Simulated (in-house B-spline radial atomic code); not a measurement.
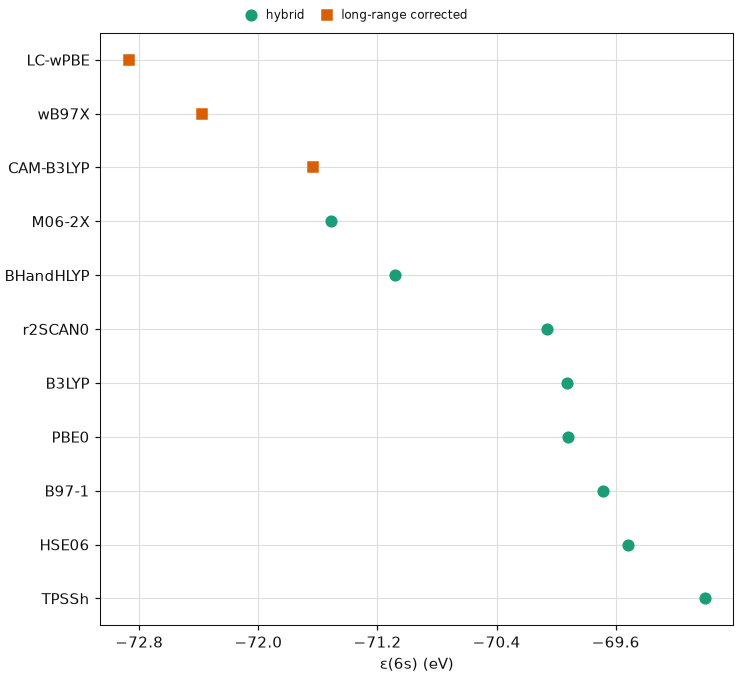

The At⁵⁺ ion; electrons: [Xe] 4f14 5d10 6s2. All runs are scalar-relativistic, spin-polarised and spherical, computed with an in-house B-spline radial code (spin-free X2C). The plot shows the eigenvalue (eV) of the 6s orbital by 11 methods.

Rank the methods.

Answer. The deepest is LC-wPBE (−72.87) and the shallowest TPSSh (−69.00), a spread of 3.87 eV. In order (eV): LC-wPBE (−72.87), wB97X (−72.38), CAM-B3LYP (−71.63), M06-2X (−71.51), BHandHLYP (−71.08), r2SCAN0 (−70.06), B3LYP (−69.93), PBE0 (−69.92), B97-1 (−69.68), HSE06 (−69.52), TPSSh (−69.00).

Timing: 11 timed runs behind this took 0.91 to 3.9 s of wall time each (median 1.5 s), on one thread (processor not recorded).
